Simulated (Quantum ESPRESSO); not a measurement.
# The band structure of black phosphorene, 2 layers, AB stacking

Black phosphorene, 2 layers, AB stacking, with a = 4.334 Å and b = 3.306 Å in the plane. The plot shows bands calculated in Quantum ESPRESSO with the PBE functional. Dots are the computed points. Zero is the top of the valence band.

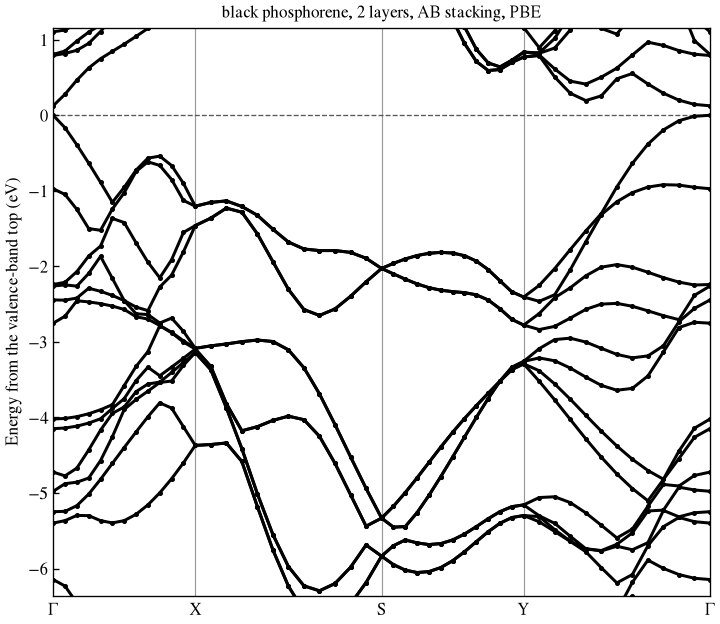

## Read from the plot

1. Where on the path is the highest filled state?
2. Where is the bottom of the conduction band?
3. Is the gap on this path direct, and how large is it?

## Answers

1. At Γ.
2. At Γ.
3. Direct, 0.13 eV.

Gaps from PBE tend to fall short of measured ones, often by a third or more.

Measured cost of this study's runs, whether or not they are used above (Quantum ESPRESSO's pw.x, PBE, P, 8 atoms, cutoff 40 Ry), all on 4 MPI ranks of Arm Neoverse V1, shared host:

| run | k-mesh | wall time |
| --- | --- | --- |
| SCF | 8×10×1 | 83 s |
| bands at fixed density | – | 2.8 min |

Each time is that of one step. Some steps read the files of earlier runs, which need not all be listed here.

[This study's Quantum ESPRESSO runs used version 7.5.]
